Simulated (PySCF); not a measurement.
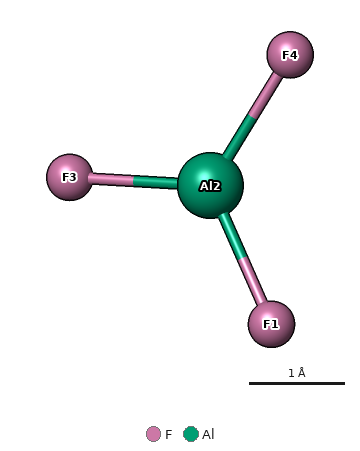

Figure 1. The input geometry of run A (ball-and-stick view, seen at a tilt; atoms are numbered from 1 in the order of the input). Sticks mark near contacts. Bond lengths as drawn: Al–F 1.64 Å.

# What a change does: excited-state calculation on AlF3

System: AlF3 (Aluminum trifluoride), SMILES [F][Al]([F])[F].
Method of run A: TDDFT HF/def2-SVPD, vertical, gas phase, core orbitals frozen in the response (PySCF 2.14.0).

The geometry comes from this level: PBE0-D3(BJ)/def2-SVP. Text and figures count atoms from 1; the logs count them from 0 in places.

### The input, run A
```
{"job": {"kind": "uv", "xc": "HF", "basis": "def2-SVPD", "ip": true}, "charge": 0, "multiplicity": 1}
F     -0.795061    -1.442628    -0.018345
Al     0.026694    -0.020086    -0.019376
F      1.669423    -0.019271    -0.017942
F     -0.797295     1.401095    -0.020517
```

The first line tells a small driver script what to run in PySCF; the rest is the geometry in Å.

Launched with:
```bash
OMP_NUM_THREADS=1 python <driver script> task.json out
```

Hardware: 1 CPU thread, shared host.

### Output (run A)
```
final grid: 46704 points
cycle   1  E = -540.0689808800  dE = -2.321e-01  |g| = 7.364e-01  |ddm| = 2.054e+00
cycle   2  E = -540.1352045534  dE = -6.622e-02  |g| = 4.528e-01  |ddm| = 7.328e-01
cycle   3  E = -540.1669694267  dE = -3.176e-02  |g| = 3.583e-02  |ddm| = 2.587e-01
cycle   4  E = -540.1673333251  dE = -3.639e-04  |g| = 6.441e-03  |ddm| = 4.234e-02
cycle   5  E = -540.1673593838  dE = -2.606e-05  |g| = 1.881e-03  |ddm| = 1.254e-02
cycle   6  E = -540.1673618909  dE = -2.507e-06  |g| = 3.203e-04  |ddm| = 3.976e-03
cycle   7  E = -540.1673619415  dE = -5.061e-08  |g| = 3.873e-05  |ddm| = 4.887e-04
cycle   8  E = -540.1673619421  dE = -5.766e-10  |g| = 8.001e-06  |ddm| = 7.103e-05
converged SCF energy = -540.1673619421

Static polarisability (au): isotropic 16.476, principal 15.418 17.002 17.010

Singlet excitations
state   eV       nm        f      main configurations
  1  11.3614    109.1   0.00000   H->L 0.68, H->L+2 0.18
  2  11.7066    105.9   0.00000   H-1->L 0.67, H-1->L+2 0.19
  3  11.7081    105.9   0.00000   H-2->L 0.67, H-2->L+2 0.19
  4  12.0965    102.5   0.12022   H-4->L 0.61, H-4->L+2 0.16
  5  12.0978    102.5   0.12017   H-3->L 0.61, H-3->L+2 0.16
  6  12.4311     99.7   0.25287   H-5->L 0.68, H-5->L+2 0.17
  7  12.7354     97.4   0.00000   H->L+1 0.90
  8  12.9957     95.4   0.02434   H-6->L 0.57, H-6->L+2 0.14, H-1->L+1 0.12
  9  12.9971     95.4   0.02474   H-7->L 0.57, H-7->L+2 0.14, H-2->L+1 0.12
 10  13.3185     93.1   0.00000   H-4->L+1 0.74, H-3->L+1 0.14

Triplet excitations (Tamm-Dancoff, eV): 10.9721 11.1749 11.1760 11.4836
Vertical ionisation energy (delta-SCF) = 14.5530 eV
```

For run B the input was changed thus:
```diff
-"xc": "HF"
+"xc": "BHandHLYP"
```

Predict how the results change.

The total energies belong to different methods, so their difference says nothing on which is more stable or more accurate. The HOMO goes from −17.43 to −14.00 eV. The LUMO goes from 0.56 to −1.16 eV. The lowest excitation goes from 11.36 to 9.40 eV. The strongest computed line goes from 12.43 to 10.59 eV (the strongest in each run, whichever transition that is). The method changes from HF to BHandHLYP. The SCF takes 10 iterations against 8.

### Output (run B)
```
coarse grid: 4888 points
cycle   1  E = -541.6206384897  dE = -7.660e-03  |g| = 8.469e-01  |ddm| = 2.109e+00
cycle   2  E = -541.5770238639  dE =  4.361e-02  |g| = 1.034e+00  |ddm| = 1.180e+00
cycle   3  E = -541.7459914067  dE = -1.690e-01  |g| = 2.351e-02  |ddm| = 5.938e-01
cycle   4  E = -541.7460994889  dE = -1.081e-04  |g| = 3.947e-03  |ddm| = 2.495e-02
cycle   5  E = -541.7461050080  dE = -5.519e-06  |g| = 5.184e-04  |ddm| = 5.818e-03
final grid: 46704 points
cycle   6  E = -541.7900215423  dE = -9.087e-06  |g| = 2.575e-03  |ddm| = 1.006e-02
cycle   7  E = -541.7900214194  dE =  1.229e-07  |g| = 2.947e-03  |ddm| = 2.855e-03
cycle   8  E = -541.7900227455  dE = -1.326e-06  |g| = 9.921e-05  |ddm| = 1.583e-03
cycle   9  E = -541.7900227509  dE = -5.406e-09  |g| = 2.769e-05  |ddm| = 1.617e-04
cycle  10  E = -541.7900227511  dE = -2.276e-10  |g| = 1.169e-05  |ddm| = 3.970e-05
converged SCF energy = -541.7900227511

Static polarisability (au): isotropic 18.743, principal 17.304 19.456 19.467

Singlet excitations
state   eV       nm        f      main configurations
  1   9.4033    131.9   0.00000   H->L 0.94
  2   9.8236    126.2   0.00000   H-1->L 0.93
  3   9.8263    126.2   0.00000   H-2->L 0.93
  4  10.1641    122.0   0.08311   H-4->L 0.83, H-3->L 0.09
  5  10.1649    122.0   0.08296   H-3->L 0.83, H-4->L 0.09
  6  10.5896    117.1   0.18321   H-5->L 0.94
  7  10.8379    114.4   0.00000   H->L+1 0.97
  8  11.0914    111.8   0.01807   H-6->L 0.78, H-1->L+1 0.15
  9  11.0936    111.8   0.01842   H-7->L 0.78, H-2->L+1 0.15
 10  11.4723    108.1   0.00000   H-4->L+1 0.78, H-3->L+1 0.19

Triplet excitations (Tamm-Dancoff, eV): 9.1236 9.4836 9.4860 9.7321
Vertical ionisation energy (delta-SCF) = 15.3123 eV
```

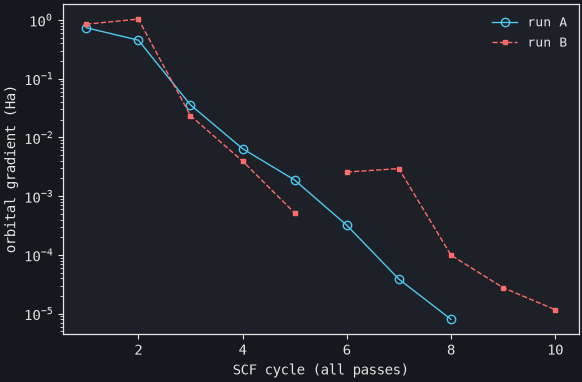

Figure 2. Convergence of the two runs: orbital gradient against the SCF cycle. A break in a curve parts two SCF passes (coarse and final grid). Run A takes 8 cycles in all, and run B takes 10.

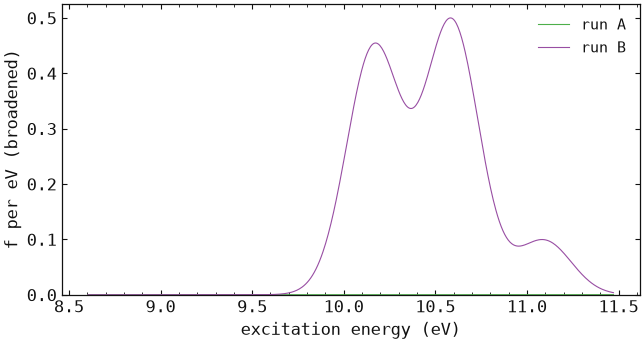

Figure 3. Absorption of the two runs from their computed states, each broadened by a Gaussian of 0.35 eV full width; the range ends where the shorter list of states ends.

### The two runs side by side

| quantity | run A | run B |
| --- | --- | --- |
| outcome | converged | converged |
| total energy (hartree) | −540.167362 | −541.790023 |
| HOMO (eV) | −17.43 | −14.00 |
| LUMO (eV) | 0.56 | −1.16 |
| dipole moment (D) | 0.01 | 0.01 |
| lowest excitation (eV) | 11.36 | 9.40 |
| SCF iterations | 8 | 10 |
| strongest computed line (eV) | 12.43 | 10.59 |
| basis functions | 93 | 93 |
| wall time (shared host) | 3.7 s | 30 s |

Hardware used for the timed runs behind this: one thread of Intel Xeon Platinum 8259CL. The machines were shared with other jobs.
